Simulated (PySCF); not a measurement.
Si2PH6Cl: geometry relaxation

The run: geometry relaxation of Si2PH6Cl, SMILES [SiH3][SiH](P)Cl. Method and program: PBE0-D3(BJ)/def2-SVPD geometry optimisation, gas phase (PySCF 2.14.0).

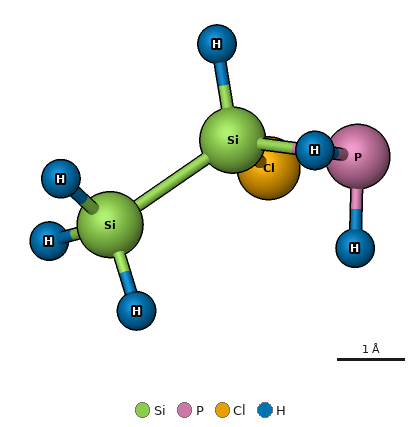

Fig. 1: The structure as given in the input (ball-and-stick view, seen at an oblique angle).

**Key numbers**

```json
{"quantity": "outcome", "value": "converged"}
{"quantity": "total energy", "value": "−1383.253898 hartree"}
{"quantity": "dipole moment", "value": "1.99 D"}
{"quantity": "point group", "value": "C1"}
{"quantity": "hardware", "value": "1 CPU thread, shared host"}
{"quantity": "wall time", "value": "2.7 min"}
{"quantity": "peak memory", "value": "0.65 GiB"}
```

**Input**
```
{"job": {"xc": "PBE0", "basis": "def2-SVPD", "d3": "d3bj", "grid": 2, "kind": "geom"}, "charge": 0, "multiplicity": 1}
Si     1.031938     1.235532    -0.188761
Si    -0.786242    -0.014097     0.583970
P     -1.116296    -2.039270    -0.347671
Cl    -0.614165    -0.373210     2.584232
H      0.642393     1.994247    -1.380350
H      1.526512     2.183309     0.809277
H      2.155017     0.375480    -0.578266
H     -2.085006     0.658230     0.427752
H      0.207592    -2.437315    -0.265519
H     -0.961744    -1.582907    -1.644664
```

The first line tells a small driver script what to run in PySCF; the rest is the geometry in Å.

Command:
```bash
OMP_NUM_THREADS=1 python <driver script> task.json out
```

**Log**
```
step   0  E = -1383.24805158  max force = 0.020706
step   1  E = -1383.25281930  max force = 0.007966
step   2  E = -1383.25321248  max force = 0.004244
step   3  E = -1383.25333376  max force = 0.000958
step   4  E = -1383.25341565  max force = 0.001915
step   5  E = -1383.25354253  max force = 0.004546
step   6  E = -1383.25368823  max force = 0.005780
step   7  E = -1383.25381038  max force = 0.004105
step   8  E = -1383.25387209  max force = 0.001183
step   9  E = -1383.25388900  max force = 0.000477
step  10  E = -1383.25389468  max force = 0.000572
step  11  E = -1383.25389779  max force = 0.000367
optimisation converged
```

**Trajectory as extended XYZ (Å, eV, eV/Å), 12 frames, from step=0 to step=11**
```
10
Properties=species:S:1:pos:R:3:forces:R:3 step=0 energy=-37640.09669
Si    1.0319    1.2355   -0.1888   -0.1152  -0.1364   0.0278
Si   -0.7862   -0.0141    0.5840   -0.0671  -0.1987  -0.7549
P    -1.1163   -2.0393   -0.3477   -0.9201  -0.1766   0.7832
Cl   -0.6142   -0.3732    2.5842    0.2298  -0.1465   1.0648
H     0.6424    1.9943   -1.3803   -0.2646   0.2569  -0.4718
H     1.5265    2.1833    0.8093    0.0908   0.3669   0.4895
H     2.1550    0.3755   -0.5783    0.3179  -0.4365  -0.0743
H    -2.0850    0.6582    0.4278   -0.2792   0.3919  -0.1454
H     0.2076   -2.4373   -0.2655    0.9746  -0.3103   0.1331
H    -0.9617   -1.5829   -1.6447    0.0330   0.3893  -1.0520
10
Properties=species:S:1:pos:R:3:forces:R:3 step=1 energy=-37640.22643
Si    0.9871    1.1607   -0.0571   -0.0455  -0.0715  -0.0175
Si   -0.8734   -0.0757    0.6792    0.1140   0.0761   0.3545
P    -1.1840   -2.0945   -0.2875    0.2356  -0.0429  -0.2114
Cl   -0.6277   -0.4393    2.7562   -0.0575   0.0408  -0.4096
H     0.5856    1.8941   -1.2983    0.0281  -0.0180   0.0051
H     1.4304    2.1374    0.9816   -0.0245  -0.0080  -0.0108
H     2.1025    0.2210   -0.3830   -0.0018   0.0245   0.0199
H    -2.1309    0.7184    0.5217    0.0134  -0.0560   0.0271
H     0.2023   -2.4752   -0.1900   -0.2324   0.1012  -0.0068
H    -1.0362   -1.5781   -1.6282   -0.0294  -0.0461   0.2496
10
Properties=species:S:1:pos:R:3:forces:R:3 step=2 energy=-37640.23713
Si    0.9855    1.1533   -0.0600   -0.0224  -0.0314  -0.0240
Si   -0.8719   -0.0752    0.6800    0.0347   0.0111   0.2182
P    -1.1785   -2.0930   -0.2868    0.0259  -0.0130  -0.0398
Cl   -0.6246   -0.4464    2.7411   -0.0190   0.0243  -0.1879
H     0.5960    1.8760   -1.3099    0.0178  -0.0089  -0.0099
H     1.4169    2.1378    0.9746   -0.0125   0.0111   0.0012
H     2.1067    0.2164   -0.3683    0.0071   0.0027   0.0183
H    -2.1358    0.7053    0.5286   -0.0057  -0.0023   0.0099
H     0.2037   -2.4472   -0.1956   -0.0161   0.0112  -0.0060
H    -1.0423   -1.5580   -1.6093   -0.0098  -0.0048   0.0199
10
Properties=species:S:1:pos:R:3:forces:R:3 step=3 energy=-37640.24043
Si    0.9832    1.1472   -0.0613   -0.0026   0.0006  -0.0157
Si   -0.8720   -0.0741    0.6870   -0.0180  -0.0122   0.0493
P    -1.1730   -2.0904   -0.2877   -0.0373   0.0007   0.0193
Cl   -0.6178   -0.4494    2.7348    0.0071  -0.0003  -0.0100
H     0.6090    1.8515   -1.3259    0.0094  -0.0097  -0.0106
H     1.4004    2.1472    0.9645   -0.0063   0.0157  -0.0033
H     2.1112    0.2102   -0.3423    0.0058  -0.0048   0.0186
H    -2.1411    0.6986    0.5408   -0.0003   0.0124   0.0036
H     0.2111   -2.4280   -0.2115    0.0459  -0.0141  -0.0066
H    -1.0552   -1.5440   -1.6039   -0.0038   0.0117  -0.0447
10
Properties=species:S:1:pos:R:3:forces:R:3 step=4 energy=-37640.24266
Si    0.9809    1.1419   -0.0614    0.0085   0.0170   0.0021
Si   -0.8724   -0.0741    0.6971   -0.0361  -0.0172  -0.0849
P    -1.1680   -2.0870   -0.2902   -0.0378   0.0071   0.0311
Cl   -0.6079   -0.4528    2.7354    0.0211  -0.0192   0.0985
H     0.6240    1.8172   -1.3466    0.0010  -0.0123  -0.0095
H     1.3803    2.1661    0.9482   -0.0034   0.0156  -0.0097
H     2.1172    0.2043   -0.3045    0.0033  -0.0063   0.0174
H    -2.1450    0.6936    0.5554    0.0035   0.0158   0.0050
H     0.2204   -2.4116   -0.2358    0.0431  -0.0151  -0.0074
H    -1.0737   -1.5287   -1.6033   -0.0032   0.0146  -0.0425
10
Properties=species:S:1:pos:R:3:forces:R:3 step=5 energy=-37640.24611
Si    0.9779    1.1333   -0.0598    0.0194   0.0312   0.0334
Si   -0.8715   -0.0765    0.7161   -0.0406  -0.0137  -0.2338
P    -1.1601   -2.0803   -0.2965   -0.0182   0.0122   0.0300
Cl   -0.5861   -0.4622    2.7433    0.0319  -0.0387   0.1926
H     0.6534    1.7398   -1.3870   -0.0107  -0.0164  -0.0073
H     1.3390    2.2118    0.9079   -0.0014   0.0115  -0.0181
H     2.1311    0.1983   -0.2209   -0.0001  -0.0040   0.0126
H    -2.1490    0.6850    0.5833    0.0074   0.0143   0.0125
H     0.2356   -2.3833   -0.2893    0.0156  -0.0076  -0.0063
H    -1.1144   -1.4970   -1.6026   -0.0033   0.0113  -0.0156
10
Properties=species:S:1:pos:R:3:forces:R:3 step=6 energy=-37640.25007
Si    0.9766    1.1237   -0.0556    0.0255   0.0366   0.0590
Si   -0.8669   -0.0825    0.7383   -0.0274  -0.0051  -0.2972
P    -1.1524   -2.0720   -0.3062    0.0038   0.0144   0.0188
Cl   -0.5540   -0.4790    2.7575    0.0304  -0.0452   0.2043
H     0.6957    1.6213   -1.4367   -0.0185  -0.0178  -0.0045
H     1.2791    2.2805    0.8399   -0.0015   0.0038  -0.0209
H     2.1529    0.2041   -0.0971   -0.0022   0.0011   0.0036
H    -2.1491    0.6737    0.6205    0.0081   0.0088   0.0214
H     0.2494   -2.3472   -0.3679   -0.0173   0.0024  -0.0012
H    -1.1758   -1.4538   -1.5984   -0.0009   0.0011   0.0167
10
Properties=species:S:1:pos:R:3:forces:R:3 step=7 energy=-37640.25340
Si    0.9791    1.1190   -0.0497    0.0224   0.0238   0.0538
Si   -0.8586   -0.0901    0.7518   -0.0035   0.0030  -0.2111
P    -1.1499   -2.0668   -0.3141    0.0127   0.0134   0.0056
Cl   -0.5236   -0.4979    2.7706    0.0136  -0.0317   0.1147
H     0.7359    1.5086   -1.4721   -0.0153  -0.0120  -0.0023
H     1.2236    2.3447    0.7686   -0.0050  -0.0026  -0.0134
H     2.1754    0.2270    0.0174   -0.0012   0.0059  -0.0049
H    -2.1432    0.6647    0.6518    0.0052   0.0021   0.0224
H     0.2525   -2.3202   -0.4393   -0.0319   0.0078   0.0048
H    -1.2355   -1.4203   -1.5905    0.0030  -0.0098   0.0305
10
Properties=species:S:1:pos:R:3:forces:R:3 step=8 energy=-37640.25508
Si    0.9840    1.1220   -0.0456    0.0094  -0.0002   0.0226
Si   -0.8515   -0.0943    0.7502    0.0129   0.0070  -0.0608
P    -1.1548   -2.0676   -0.3144    0.0064   0.0085   0.0016
Cl   -0.5102   -0.5093    2.7740   -0.0010  -0.0114   0.0111
H     0.7509    1.4656   -1.4817   -0.0046  -0.0031  -0.0016
H     1.1999    2.3742    0.7387   -0.0086  -0.0023  -0.0023
H     2.1907    0.2482    0.0610    0.0006   0.0071  -0.0053
H    -2.1351    0.6634    0.6629    0.0017   0.0002   0.0126
H     0.2451   -2.3182   -0.4650   -0.0196   0.0048   0.0048
H    -1.2633   -1.4151   -1.5856    0.0028  -0.0106   0.0172
10
Properties=species:S:1:pos:R:3:forces:R:3 step=9 energy=-37640.25554
Si    0.9875    1.1259   -0.0448    0.0002  -0.0081  -0.0007
Si   -0.8472   -0.0950    0.7446    0.0111   0.0039   0.0143
P    -1.1609   -2.0698   -0.3109   -0.0030   0.0036   0.0025
Cl   -0.5065   -0.5138    2.7709   -0.0027  -0.0014  -0.0245
H     0.7511    1.4669   -1.4812    0.0019   0.0012  -0.0005
H     1.1942    2.3798    0.7386   -0.0074   0.0004   0.0027
H     2.1990    0.2592    0.0611    0.0014   0.0048  -0.0016
H    -2.1291    0.6662    0.6635    0.0005   0.0016   0.0036
H     0.2368   -2.3268   -0.4629   -0.0031  -0.0003   0.0026
H    -1.2691   -1.4237   -1.5845    0.0011  -0.0058   0.0015
10
Properties=species:S:1:pos:R:3:forces:R:3 step=10 energy=-37640.25569
Si    0.9893    1.1285   -0.0455   -0.0021  -0.0053  -0.0096
Si   -0.8442   -0.0950    0.7414    0.0046  -0.0015   0.0294
P    -1.1657   -2.0714   -0.3078   -0.0073   0.0007   0.0020
Cl   -0.5022   -0.5168    2.7671   -0.0001   0.0015  -0.0225
H     0.7520    1.4710   -1.4814    0.0032   0.0021   0.0003
H     1.1885    2.3820    0.7404   -0.0042   0.0016   0.0031
H     2.2046    0.2673    0.0593    0.0012   0.0023   0.0009
H    -2.1248    0.6688    0.6644   -0.0004   0.0027  -0.0005
H     0.2307   -2.3340   -0.4592    0.0043  -0.0022   0.0017
H    -1.2724   -1.4316   -1.5842    0.0007  -0.0019  -0.0047
10
Properties=species:S:1:pos:R:3:forces:R:3 step=11 energy=-37640.25578
Si    0.9903    1.1307   -0.0471   -0.0030   0.0004  -0.0094
Si   -0.8414   -0.0952    0.7398   -0.0031  -0.0041   0.0189
P    -1.1704   -2.0726   -0.3050   -0.0080  -0.0001   0.0012
Cl   -0.4951   -0.5201    2.7635    0.0028   0.0019  -0.0086
H     0.7548    1.4728   -1.4834    0.0023   0.0014   0.0006
H     1.1801    2.3851    0.7398   -0.0007   0.0009   0.0011
H     2.2097    0.2761    0.0605    0.0009   0.0001   0.0020
H    -2.1207    0.6713    0.6668    0.0010   0.0010  -0.0011
H     0.2248   -2.3407   -0.4563    0.0064  -0.0026   0.0012
H    -1.2764   -1.4385   -1.5841    0.0014   0.0011  -0.0059
```

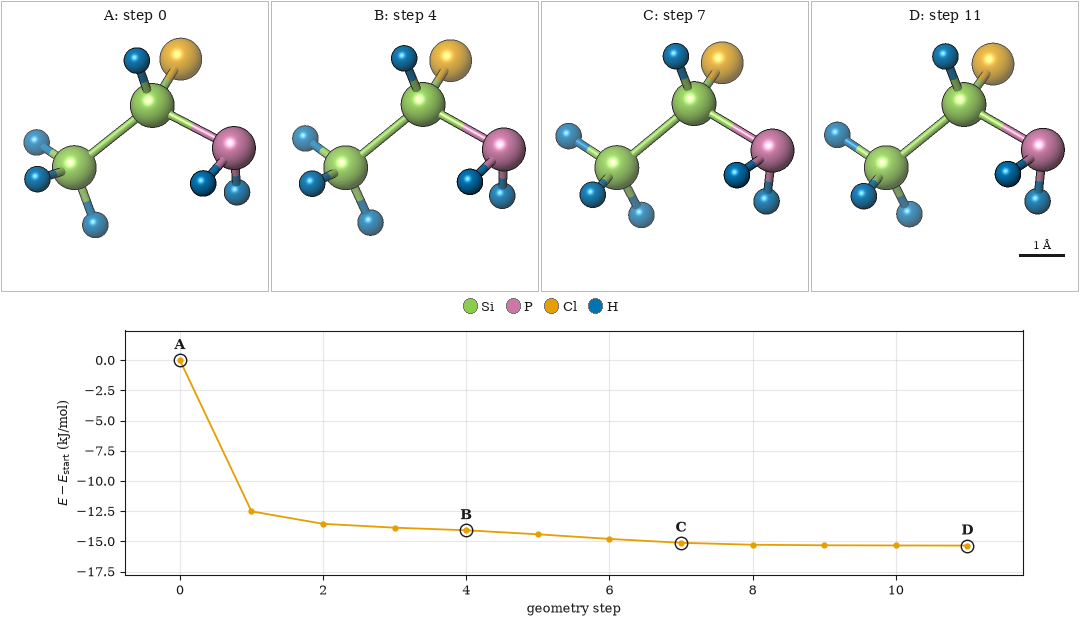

Fig. 2: Frames of the relaxation (ball-and-stick view, seen at a tilt) above the curves, on which the letters mark them (steps are counted from 0).

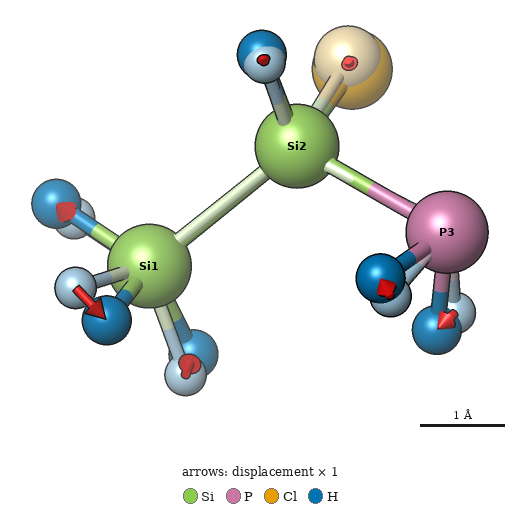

Fig. 3: Start (faint) and end (solid) with the displacements as red arrows, at true length (ball-and-stick view, seen at a tilt). The two geometries are laid on each other by the best rigid fit. H5 moves most after the best rigid fit: 0.54 Å. By element the largest moves are H 0.54 Å, Cl 0.22 Å, Si 0.06 Å, P 0.06 Å. Among the contacts that change: Si2–Cl4 2.040 → 2.097 Å, P3–H10 1.384 → 1.432 Å, Si1–H6 1.463 → 1.493 Å, Si1–H5 1.465 → 1.495 Å. Among the angles that change: P3–Si2–H8 103.7° → 107.6°, Si2–Si1–H7 111.7° → 108.4°, Si1–Si2–Cl4 110.7° → 107.5°. After 11 geometry steps the energy has fallen by 15.3 kJ/mol. Largest force component: 1.1 eV/Å at the start, 0.019 eV/Å at the end. (Atoms are counted from 1 in the order of the input.)

Hardware used: one thread of Arm Neoverse N1. The machine was shared with other jobs.
